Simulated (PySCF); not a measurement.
**C$_{3}$H$_{11}$OPSi: density, localisation and related maps**

```xyz
17

C    -2.2529   -0.1867    0.8747
C    -1.7427    0.6433   -0.2909
P    -0.0806    0.1696   -0.9059
O     0.3323    0.9379   -2.0827
C     1.0958    0.2086    0.4725
Si    2.7506   -0.4928   -0.1583
H    -3.2921    0.0561    1.0879
H    -1.6692    0.0028    1.7724
H    -2.1893   -1.2477    0.6409
H    -2.4039    0.5533   -1.1589
H    -1.6911    1.7075   -0.0374
H    -0.2349   -1.1993   -1.1558
H     1.2025    1.2526    0.7721
H     0.7063   -0.3600    1.3134
H     3.6435   -0.5483    1.0028
H     3.3062    0.3644   -1.1972
H     2.5124   -1.8493   -0.6605
```

Geometry: GFN2-xTB.

Theory: PySCF 2.14.0, PBE0/def2-SVPD, SCF density, gas phase.

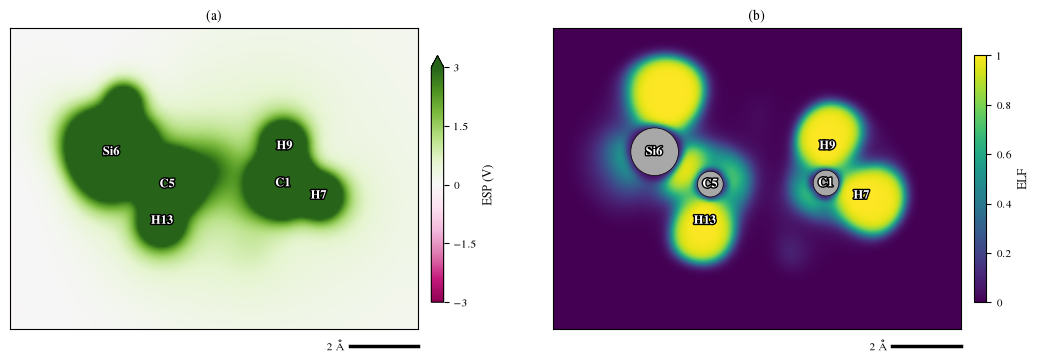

Figure 1. (a) molecular electrostatic potential; (b) electron localisation function on the plane of atoms H7, C1 and H9. Grey discs cover the atomic cores in the ELF map.

> Interpret the plot.

- Atoms in the plane: C, Si and H.
- C–Si (1.90 Å): the ELF peaks at about 0.95 between the atoms, as expected for a shared electron pair.
- C–H (1.09 Å): the ELF climbs to about 1 towards the hydrogen, as it does in any bond to H (a covalent bond by its length).
- The potential has no marked negative region in this plane.

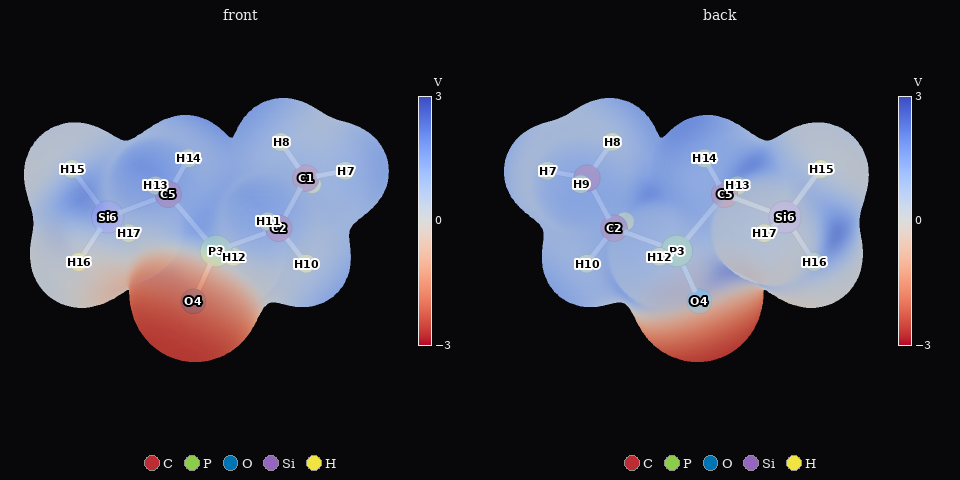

Figure 2. The molecular electrostatic potential painted on the density surface at 0.004 e/bohr³, seen from the front and from behind; red is negative and blue positive.

> Where is the surface potential most negative and most positive?

The most negative region (about −2.6 V, or −60 kcal/mol for a unit charge) lies over O4, the most positive (about +1.8 V, or +42 kcal/mol for a unit charge) over P3, Si6 and H14. O4 is a likely acceptor of a hydrogen bond.

> How polar is the molecule by this calculation?

Its dipole moment is 4.27 D.

The TDDFT PBE0/def2-SVPD run behind this (17 atoms in its input) took 63 s of wall time on one thread of Intel Xeon Platinum 8375C, with a peak memory of 0.85 GiB. The host was shared, so the time is rough.
